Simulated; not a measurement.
# Pb on the B site in BN: how the atoms around it move

Pb on the B site in BN, a crystal with space group F4̄3m: charge state +1, in a supercell of 128 atoms whose total spin moment was set to 2 μB. The atoms were relaxed with r²SCAN.

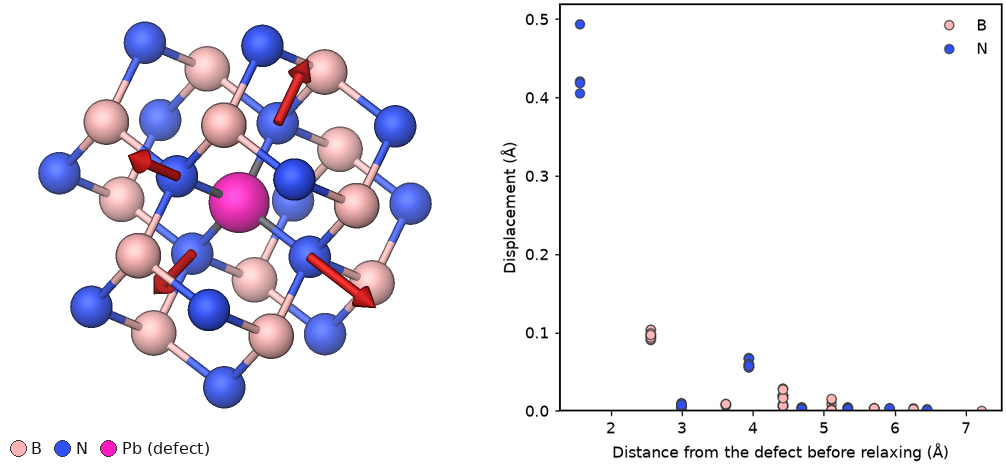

Left: the surroundings of the defect before relaxing, with arrows 3 times as long as the displacements. Right: how far each other atom moves.

The nearest neighbours of the Pb atom are four N. Their distance from it grows from 1.56 to 2.00 Å on average. They don't all do so alike: afterwards they lie between 1.98 and 2.04 Å away. The largest displacement of another atom is 0.49 Å; beyond 5.1 Å, half the shortest distance between a defect and its periodic image, no atom moves by more than 0.01 Å.

Measured cost: 9.5 min on 8 threads of Arm Neoverse V2, shared host (relaxation of atoms, r2SCAN, spin-polarised, B63PbN64, 128 atoms, charge +1, k-mesh 1×1×1, cutoff 500 eV).
